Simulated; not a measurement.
SnNH₅Cl₂O: geometry relaxation (part 1 of 2)

System: SnNH₅Cl₂O.
Method: RHF/def2-SVP.

The run did not end well. The input holds or restrains some coordinates. It belongs to a series of runs on one base structure; here: pulled along the bonds that form and break, towards end B.

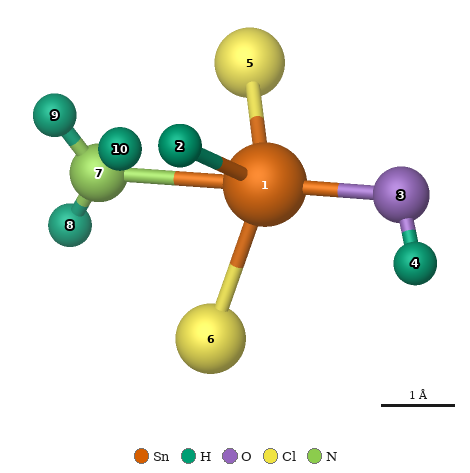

Figure 1. The input geometry (ball-and-stick view, seen at a tilt; atoms are numbered from 1 in the order of the input). Sticks mark near contacts.

**The input**
```yaml
crystal:
  periodic: [false, false, false]
  atoms:
    - { symbol: Sn, position_ang: [0.0, 0.0, 0.0] }
    - { symbol: H, position_ang: [0.0, 0.0, 2.09] }
    - { symbol: O, position_ang: [1.8483, 0.0, -0.6527] }
    - { symbol: H, position_ang: [2.1646, -0.9521, -0.7693] }
    - { symbol: Cl, position_ang: [-1.1351, 1.9666, -0.8025] }
    - { symbol: Cl, position_ang: [-1.1351, -1.9666, -0.8025] }
    - { symbol: "N", position_ang: [-2.2776, 0.0, 0.7568] }
    - { symbol: H, position_ang: [-2.9976, -0.6071, 0.2705] }
    - { symbol: H, position_ang: [-2.5634, 0.6071, 1.5773] }
    - { symbol: H, position_ang: [-1.0919, 0.0, 1.9721] }
basis:
  gaussian: { orbitals: def2-SVP }
hamiltonian:
  xc: hf
relax:
  f_tol: 0.15
  max_steps: 25
  restrain:
    - { distance: [0, 6], at: 2.1, k: 30.0 }
    - { distance: [9, 1], at: 0.66, k: 30.0 }
    - { distance: [0, 1], at: 2.94, k: 30.0 }
    - { distance: [9, 6], at: 2.26, k: 30.0 }
```

Run on 2 threads of Arm Neoverse V1, 24 GiB of memory available, shared host.

Launched with:
```bash
dft run input.yaml --threads 2 --pin off --max-ram 3072MiB --backend cpu --events-out ev --progress --plain --runs-dir out
```

**The program's output**
```
The last accepted step is kept in [file] (removed where the run ends without a failure and the disk answers)
Engine: dft, aarch64-unknown-linux-gnu
Functional definition: HF
  exchange = exact_x
  correlation = 0
1288 factors; integrals over basis functions are off by at most 5.4e-4 eV
mean field evaluation 1: about -34390.0199 eV, gradient 5.0e1 eV
mean field evaluation 2: about -34390.2037 eV, gradient 5.0e1 eV
mean field evaluation 4: about -34396.1626 eV, gradient 4.3e0 eV
mean field evaluation 8: about -34396.2389 eV, gradient 5.2e-1 eV
mean field evaluation 16: about -34390.2364 eV, gradient 1.7e1 eV
mean field -34396.24076119 eV, -1264.0385333642 hartree, gradient 4.5e-5 eV, S^2 0.000000; 0 other end points of the search recorded, 0 dependent functions left out
the calculation of the forces begins
reference -34396.24076119 eV, -1264.0385333642 hartree; 38, 38 occupied and 77, 77 virtual orbitals, 1288 factors
relax step   1: F+E_penalty+E_count = -34396.24076119 eV  Δ(F+E_penalty+E_count) = +0.000e0 eV  max|allowed force component| = 4.386e0 eV/Å  E_restraint = 19.80826823 eV  max|allowed force component, restraints' pulls added| = 2.525e1 eV/Å  Δτ_max = 0.0000 Å  (62 SCF iters, accepted)
  distance Sn 0 - N 6 = 2.4000 Å
  distance H 9 - H 1 = 1.0982 Å
  distance Sn 0 - H 1 = 2.0900 Å
  distance H 9 - N 6 = 1.6979 Å
these checks for a lower state are left out or cut short: starts, cluster_reference, orbital_swaps, neighbouring_geometries, increment
1288 factors; integrals over basis functions are off by at most 4.6e-4 eV
mean field evaluation 32: about -34397.0276 eV, gradient 1.7e-1 eV
mean field -34397.29056653 eV, -1264.0771129992 hartree, gradient 1.3e-5 eV, S^2 0.000000; 0 other end points of the search recorded, 0 dependent functions left out
[... from here on the field's lines of each further geometry are left out, up to the last ...]
relax step   2: F+E_penalty+E_count = -34397.29056653 eV  Δ(F+E_penalty+E_count) = -1.050e0 eV  max|allowed force component| = 3.722e0 eV/Å  E_restraint = 7.23622509 eV  max|allowed force component, restraints' pulls added| = 1.620e1 eV/Å  Δτ_max = 0.1970 Å  (51 SCF iters, accepted)
relax step   3: F+E_penalty+E_count = -34398.23132124 eV  Δ(F+E_penalty+E_count) = -9.408e-1 eV  max|allowed force component| = 2.530e0 eV/Å  E_restraint = 1.36271871 eV  max|allowed force component, restraints' pulls added| = 8.078e0 eV/Å  Δτ_max = 0.1946 Å  (43 SCF iters, accepted)
relax step   4: F+E_penalty+E_count = -34399.74873349 eV  Δ(F+E_penalty+E_count) = -1.517e0 eV  max|allowed force component| = 2.503e0 eV/Å  E_restraint = 0.05742693 eV  max|allowed force component, restraints' pulls added| = 2.057e0 eV/Å  Δτ_max = 0.1948 Å  (39 SCF iters, accepted)
relax step   5: F+E_penalty+E_count = -34400.63425675 eV  Δ(F+E_penalty+E_count) = -8.855e-1 eV  max|allowed force component| = 1.721e0 eV/Å  E_restraint = 0.06165573 eV  max|allowed force component, restraints' pulls added| = 7.130e-1 eV/Å  Δτ_max = 0.1949 Å  (39 SCF iters, accepted)
relax step   6: F+E_penalty+E_count = -34401.15151448 eV  Δ(F+E_penalty+E_count) = -5.173e-1 eV  max|allowed force component| = 1.491e0 eV/Å  E_restraint = 0.13042595 eV  max|allowed force component, restraints' pulls added| = 2.317e0 eV/Å  Δτ_max = 0.1957 Å  (38 SCF iters, accepted)
relax step   7: F+E_penalty+E_count = -34401.42257045 eV  Δ(F+E_penalty+E_count) = -2.711e-1 eV  max|allowed force component| = 1.155e0 eV/Å  E_restraint = 0.10152001 eV  max|allowed force component, restraints' pulls added| = 1.545e0 eV/Å  Δτ_max = 0.1993 Å  (38 SCF iters, accepted)
relax step   8: F+E_penalty+E_count = -34401.60399009 eV  Δ(F+E_penalty+E_count) = -1.814e-1 eV  max|allowed force component| = 1.400e0 eV/Å  E_restraint = 0.05910942 eV  max|allowed force component, restraints' pulls added| = 6.235e-1 eV/Å  Δτ_max = 0.1950 Å  (38 SCF iters, accepted)
relax step   9: F+E_penalty+E_count = -34401.70207145 eV  Δ(F+E_penalty+E_count) = -9.808e-2 eV  max|allowed force component| = 1.519e0 eV/Å  E_restraint = 0.05664674 eV  max|allowed force component, restraints' pulls added| = 5.879e-1 eV/Å  Δτ_max = 0.1924 Å  (38 SCF iters, accepted)
relax step  10: F+E_penalty+E_count = -34401.75726499 eV  Δ(F+E_penalty+E_count) = -5.519e-2 eV  max|allowed force component| = 1.203e0 eV/Å  E_restraint = 0.11340068 eV  max|allowed force component, restraints' pulls added| = 1.737e0 eV/Å  Δτ_max = 0.1918 Å  (37 SCF iters, rejected (line search))
relax step  11: F+E_penalty+E_count = -34401.74791231 eV  Δ(F+E_penalty+E_count) = -4.584e-2 eV  max|allowed force component| = 1.374e0 eV/Å  E_restraint = 0.06696175 eV  max|allowed force component, restraints' pulls added| = 2.346e-1 eV/Å  Δτ_max = 0.0934 Å  (39 SCF iters, accepted)
relax step  12: F+E_penalty+E_count = -34401.76121789 eV  Δ(F+E_penalty+E_count) = -1.331e-2 eV  max|allowed force component| = 1.376e0 eV/Å  E_restraint = 0.06786279 eV  max|allowed force component, restraints' pulls added| = 2.836e-1 eV/Å  Δτ_max = 0.0998 Å  (39 SCF iters, accepted)
relax step  13: F+E_penalty+E_count = -34401.78024074 eV  Δ(F+E_penalty+E_count) = -1.902e-2 eV  max|allowed force component| = 1.235e0 eV/Å  E_restraint = 0.07792566 eV  max|allowed force component, restraints' pulls added| = 3.999e-1 eV/Å  Δτ_max = 0.1465 Å  (38 SCF iters, accepted)
relax step  14: F+E_penalty+E_count = -34401.79228637 eV  Δ(F+E_penalty+E_count) = -1.205e-2 eV  max|allowed force component| = 1.449e0 eV/Å  E_restraint = 0.06247391 eV  max|allowed force component, restraints' pulls added| = 1.973e-1 eV/Å  Δτ_max = 0.1598 Å  (38 SCF iters, accepted)
relax step  15: F+E_penalty+E_count = -34401.79193331 eV  Δ(F+E_penalty+E_count) = +3.531e-4 eV  max|allowed force component| = 1.439e0 eV/Å  E_restraint = 0.07722887 eV  max|allowed force component, restraints' pulls added| = 1.439e0 eV/Å  Δτ_max = 0.1926 Å  (38 SCF iters, rejected (line search))
relax step  16: F+E_penalty+E_count = -34401.80673155 eV  Δ(F+E_penalty+E_count) = -1.445e-2 eV  max|allowed force component| = 1.418e0 eV/Å  E_restraint = 0.06281018 eV  max|allowed force component, restraints' pulls added| = 5.683e-2 eV/Å  Δτ_max = 0.0962 Å  (39 SCF iters, accepted)
relax step  17: F+E_penalty+E_count = -34401.82062355 eV  Δ(F+E_penalty+E_count) = -1.389e-2 eV  max|allowed force component| = 1.284e0 eV/Å  E_restraint = 0.06907584 eV  max|allowed force component, restraints' pulls added| = 4.031e-1 eV/Å  Δτ_max = 0.0980 Å  (38 SCF iters, accepted)
relax step  18: F+E_penalty+E_count = -34401.82988621 eV  Δ(F+E_penalty+E_count) = -9.263e-3 eV  max|allowed force component| = 1.024e0 eV/Å  E_restraint = 0.08151343 eV  max|allowed force component, restraints' pulls added| = 6.025e-1 eV/Å  Δτ_max = 0.1449 Å  (38 SCF iters, rejected (line search))
relax step  19: F+E_penalty+E_count = -34401.82681738 eV  Δ(F+E_penalty+E_count) = -6.194e-3 eV  max|allowed force component| = 1.309e0 eV/Å  E_restraint = 0.06502853 eV  max|allowed force component, restraints' pulls added| = 8.325e-2 eV/Å  Δτ_max = 0.0710 Å  (38 SCF iters, accepted)
relax step  20: F+E_penalty+E_count = -34401.83560246 eV  Δ(F+E_penalty+E_count) = -8.785e-3 eV  max|allowed force component| = 1.231e0 eV/Å  E_restraint = 0.06794147 eV  max|allowed force component, restraints' pulls added| = 1.376e-1 eV/Å  Δτ_max = 0.0729 Å  (40 SCF iters, accepted)
relax step  21: F+E_penalty+E_count = -34401.84687899 eV  Δ(F+E_penalty+E_count) = -1.128e-2 eV  max|allowed force component| = 1.092e0 eV/Å  E_restraint = 0.07482035 eV  max|allowed force component, restraints' pulls added| = 3.097e-1 eV/Å  Δτ_max = 0.1110 Å  (39 SCF iters, accepted)
relax step  22: F+E_penalty+E_count = -34401.84844716 eV  Δ(F+E_penalty+E_count) = -1.568e-3 eV  max|allowed force component| = 1.025e0 eV/Å  E_restraint = 0.07314517 eV  max|allowed force component, restraints' pulls added| = 2.879e-1 eV/Å  Δτ_max = 0.0600 Å  (40 SCF iters, accepted)
relax step  23: F+E_penalty+E_count = -34401.84718552 eV  Δ(F+E_penalty+E_count) = +1.262e-3 eV  max|allowed force component| = 1.047e0 eV/Å  E_restraint = 0.07055312 eV  max|allowed force component, restraints' pulls added| = 2.100e-1 eV/Å  Δτ_max = 0.0377 Å  (40 SCF iters, accepted)
the calculation of the forces begins
reference -34401.84779755 eV, -1264.2445881500 hartree; 38, 38 occupied and 77, 77 virtual orbitals, 1288 factors
relax step  24: F+E_penalty+E_count = -34401.84779755 eV  Δ(F+E_penalty+E_count) = -6.120e-4 eV  max|allowed force component| = 1.022e0 eV/Å  E_restraint = 0.06965825 eV  max|allowed force component, restraints' pulls added| = 1.854e-1 eV/Å  Δτ_max = 0.0428 Å  (40 SCF iters, accepted)
  distance Sn 0 - N 6 = 2.0609 Å
  distance H 9 - H 1 = 0.7145 Å
  distance Sn 0 - H 1 = 2.9441 Å
  distance H 9 - N 6 = 2.2712 Å
these checks for a lower state are left out or cut short: starts, cluster_reference, orbital_swaps, neighbouring_geometries, increment
1288 factors; integrals over basis functions are off by at most 3.6e-4 eV
mean field -34401.84430320 eV, -1264.2444597349 hartree, gradient 8.6e-6 eV, S^2 0.000000; 0 other end points of the search recorded, 0 dependent functions left out
the calculation of the forces begins
reference -34401.84430320 eV, -1264.2444597349 hartree; 38, 38 occupied and 77, 77 virtual orbitals, 1288 factors
relax step  25: F+E_penalty+E_count = -34401.84430320 eV  Δ(F+E_penalty+E_count) = +3.494e-3 eV  max|allowed force component| = 1.139e0 eV/Å  E_restraint = 0.06560136 eV  max|allowed force component, restraints' pulls added| = 1.954e-1 eV/Å  Δτ_max = 0.0622 Å  (40 SCF iters, accepted)
```

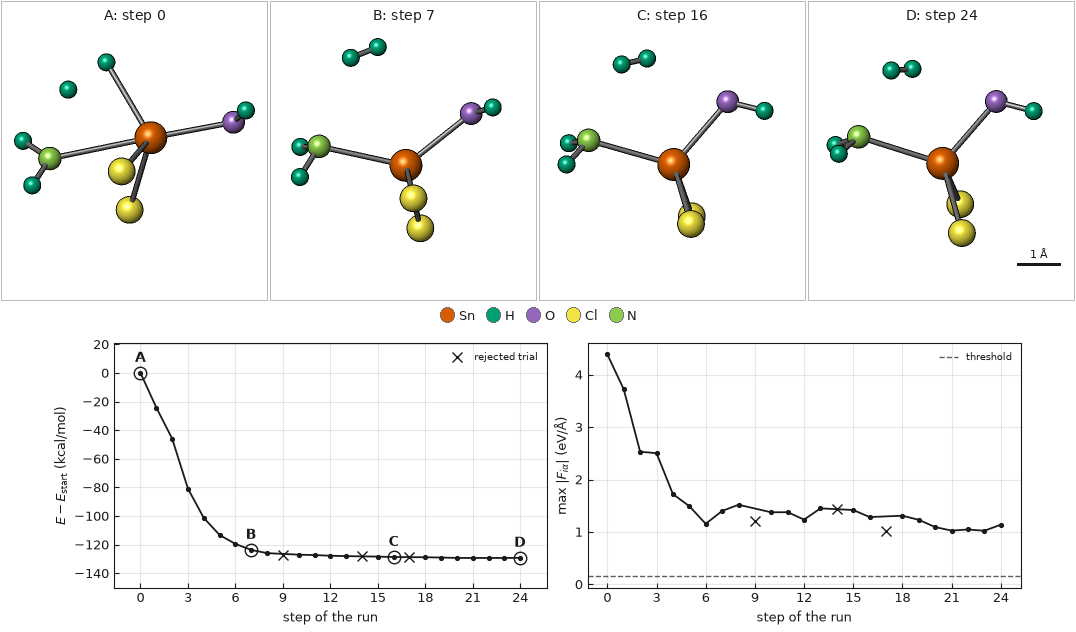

Figure 2. Frames of the restrained relaxation (ball-and-stick view, seen at a tilt) above the curves, on which the letters mark them (the first geometry is step 0 here and step 1 in the log).

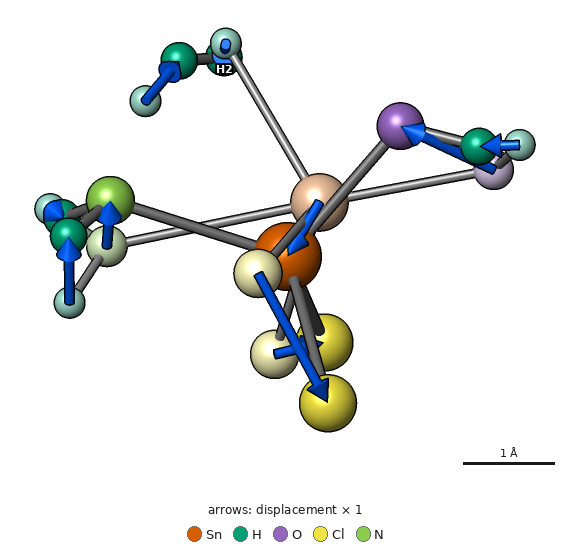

Figure 3. Start (faint) and end (solid) with the displacements as blue arrows, at true length (ball-and-stick view, seen at a tilt). The two geometries are laid on each other by the best rigid fit. The relaxation stopped without meeting its thresholds, so the last structure isn't shown to be converged. The atom that moves furthest after the best rigid fit is Cl6 (1.65 Å). By element the largest moves are Cl 1.65 Å, O 1.28 Å, H 1.09 Å, Sn 0.75 Å, N 0.68 Å. Among the contacts that change: Sn1–H2 2.090 → 2.945 Å, H2–H10 1.098 → 0.711 Å, Sn1–N7 2.400 → 2.060 Å, Sn1–Cl5 2.408 → 2.329 Å. New bonds form: H2–H10 (1.10 → 0.71 Å). Among the angles that change: O3–Sn1–N7 178.9° → 112.2°, Cl5–Sn1–N7 70.0° → 111.3°, Cl6–Sn1–N7 70.0° → 109.6°. After 24 geometry steps the energy has fallen by 129.2 kcal/mol. The largest force component goes from 4.4 to 1.1 eV/Å. The line search rejected the trial steps at points 9, 14, 17 (counted from 0) and went back. (Atoms are counted from 1 in the order of the input.)

```
  distance Sn 0 - N 6 = 2.0600 Å
  distance H 9 - H 1 = 0.7111 Å
  distance Sn 0 - H 1 = 2.9446 Å
  distance H 9 - N 6 = 2.2718 Å
Unfinished report: {"positions_ang":[[-0.6093427710056406,-0.17648928019637528,-0.3868574960640517],[-0.0015496377199822955,1.0800329010611778,2.2059355665308122],[1.1217469854236128,-0.8187000773289794,0.1856469471347302],[1.7487082963067557,-1.054808128349336,-0.482960721745998],[-0.4528201199392446,2.0741110353202696,-0.9641404984339326],[-1.150398270113949,-1.3700978785855609,-2.3223020953125535],[-2.0628859457388775,-0.48194373634891063,1.0404882995557203],[-2.742780746955838,-1.1655239940509936,0.7576493751319913],[-2.5279675116309375,0.36818617108474155,1.302696235079768],[-0.510510278625899,0.5931329873939668,2.3035443881235143]],"unchecked":["starts","cluster_reference","orbital_swaps","neighbouring_geometries","increment"],"mean_field":{"relativity":"none","state":{"energy":{"ev":-34401.84430319613,"hartree":-1264.2444597348758},"converged":true,"gradient_ev":8.639229378431417e-6,"stability":{"kind":"minimum","curvature_ev":30.990740018996714},"curvature_floor_ev":0.00030000000000000003,"spin_squared":7.105427357601002e-15},"others":[],"fillings":{"estimated":0,"unestimated":0,"tried":0,"untried":0,"excluded_magnetic_sites":0},"n_dropped_functions":0,"n_trapped_functions":0,"passes":{"evaluations":5,"products":35},"factors":{"origin":"Cholesky decomposition","count":1288,"bound_ev":0.0003644748953074572},"gradient_stop_ev":0.00009,"reference_kind":"stationary","symmetry":{"irreps":["A"],"axes":[[0.9986983996634382,-0.04595791875501657,0.022121849230903923],[0.046321236937304965,0.9987952095231265,-0.01620100127312762],[-0.02135063273735938,0.017204625464133916,0.9996240049860514]],"occupied":[{"A":38},{"A":38}]},"held":{"pivots":1288,"left_out":0,"joined":0},"density_repulsion":{"missed_ev":0.000016524826274437627,"excess_ev":1.5421516194139616e-8,"most_excess_ev":0.0002052,"are_drawn_again":false,"n_first_factors":1288,"energy_change_ev":0.0,"n_dropped_ends":0}},"factors":{"origin":"Cholesky decomposition","count":1288,"bound_ev":0.0003644748953074572},"n_frozen":0,"n_occupied":[38,38],"n_virtual":[77,77],"reference":{"ev":-34401.84430319613,"hartree":-1264.2444597348758},"total":{"ev":-34401.84430319613,"hartree":-1264.2444597348758},"forces_ev_per_angstrom":[[-0.8739372903178704,-0.24014463493911045,0.6934749259582855],[1.139007866560089,1.128280842556816,-0.0889371073919992],[0.028081935438040773,-0.01237930492347229,-0.014254773264864688],[-0.016685640433754794,0.005260985899955034,0.014834078975858684],[0.0011822420415278812,0.00467833076065536,-0.0003132886960237482],[0.0010069556137754121,0.002045757730007892,-0.0031852899636461676],[0.8017402660700779,-0.044849897920805,-1.0053436767102484],[-0.09454647649530733,0.010689425703385814,-0.008198131097009693],[-0.11673200043587809,0.04410484775635238,0.004226670360634483],[-0.8691178580445106,-0.8976863526243889,0.407696591830366]],"charge_distribution":{"dipole_moment_e_ang":[-0.23099863037226734,-0.07571151158281285,0.06364278376020506],"mulliken_charges_e":[1.3995512419176883,-0.019412620458569618,-0.6304684928795083,0.22162842447440978,-0.36425658457362786,-0.38352605211765933,-0.5694619897225195,0.15924481122791279,0.1612964845654541,0.025404777566445436],"lowdin_charges_e":[0.09195492195409827,0.014846289584988903,-0.08541180948553517,-0.02782086549070595,0.016135904594193562,0.0015904689593995158,-0.04103643101749821,-0.0017286696297045268,-0.003594434460034046,0.035064624990842175]},"n_threads":2,"memory_gib":2.556818182580173,"seconds":{"hamiltonian":2.144251867,"orbitals":0.0,"second_order":0.0,"solver_start":0.0,"cycles":0.0,"cycle":0.0,"perturbative":0.0,"full_ci_increment":0.0,"forces":0.0}}
this run last wrote the structure of step 25 to [file]
Error: geometry relaxation did not converge after 25 steps: max|allowed force component| = 1.14e0 eV/Å without the restraints, 1.95e-1 eV/Å with the forces of `relax.restrain` added, the figure compared with `relax.f_tol` (threshold 1.5e-1). Raise `relax.max_steps` over both its present limit and 25, loosen `relax.f_tol`, or start from a geometry closer to equilibrium; or lower a very stiff `relax.restrain[].k`, which can take fewer steps but ends farther from `at`. Where this run's directory can be resumed (`checkpoint.write`), a resume goes on for up to `relax.max_steps` more
```

Cost: the run behind this (10 atoms in its input) lasted 61 s of wall time on 2 threads of Arm Neoverse V1. The machine was shared, so the time is rough. The program was a development build.
